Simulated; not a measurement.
```xyz
5

N    -0.3496   -0.0041    1.5914
S    -0.0473   -0.0006    0.2155
F     1.0233   -0.9393   -0.4090
F    -1.1086   -0.3176   -0.8758
F     0.4822    1.2616   -0.5222
```

Geometry: PBE0-D4/def2-TZVP.

Theory: RKS PBE0-D4/def2-TZVPP.

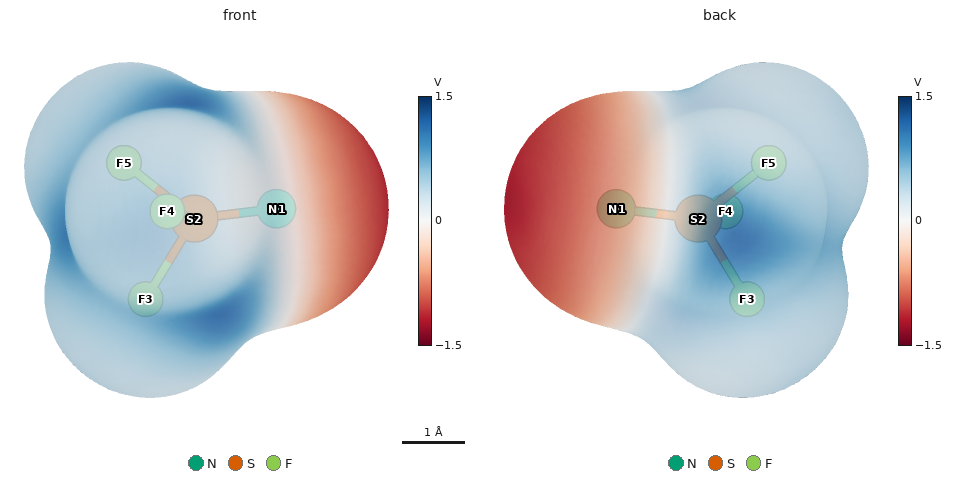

F3NS (SMILES N#S(F)(F)F). The electrostatic potential painted on the density surface at 0.001 e/bohr³, seen from the front and from behind; the colour scale runs from red (negative) to blue (positive).

> Which sites attract a positive test charge, and which a negative one?

A positive charge is drawn to the negative regions and a negative charge to the positive ones. The most negative region (about −1.2 V, or −28 kcal/mol for a unit charge) lies over N1, the most positive (about +1.2 V, or +28 kcal/mol for a unit charge) over S2. N1 is a likely acceptor of a hydrogen bond.

Timing: the PBE0-D4/def2-TZVPP single point behind this (5 atoms in its input) took 0.75 s of wall time on 4 threads of Intel Xeon Platinum 8559C. The host was shared, so the time is rough. The program was a development build.
